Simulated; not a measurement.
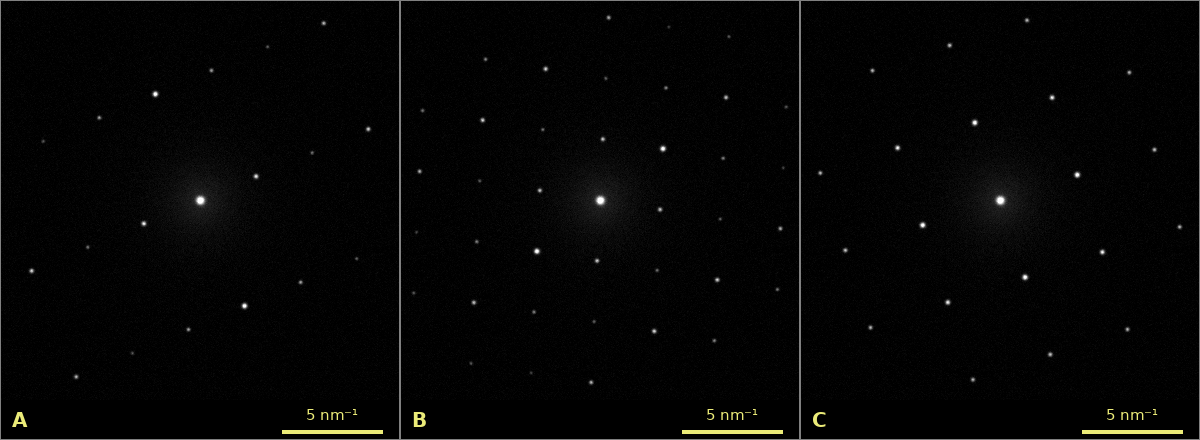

Simulated selected-area electron diffraction patterns (120 kV, kinematic approximation, thin crystal, B = 0.5 Å² for all atoms).

All three come from PaGe₂, space group I4/mmm (No. 139), a = 3.481 Å, c = 9.942 Å. Structure: the geometry relaxed at fixed volume with the program, DFT PBE, scalar-relativistic, plane waves, PAW; the starting structure was generated, so it need not be a known form of this composition.

### Assign the zone axes [001], [101], [111] to A, B and C.

A is [101]: rectangular net of 1 0 -1 at d = 3.29 Å and 0 2 0 at d = 1.74 Å, at 90.0°. B is [111]: centred rectangular net of -1 0 1 at d = 3.29 Å and 0 -1 1 at d = 3.29 Å, at 83.7°. C is [001]: square net of 1 -1 0 at d = 2.46 Å and 1 1 0 at d = 2.46 Å, at 90.0°.

Cost: the PBE fixed-volume relaxation behind this (3 atoms in its input) took 3.7 min on 2 threads (processor not recorded). The program was a development build.
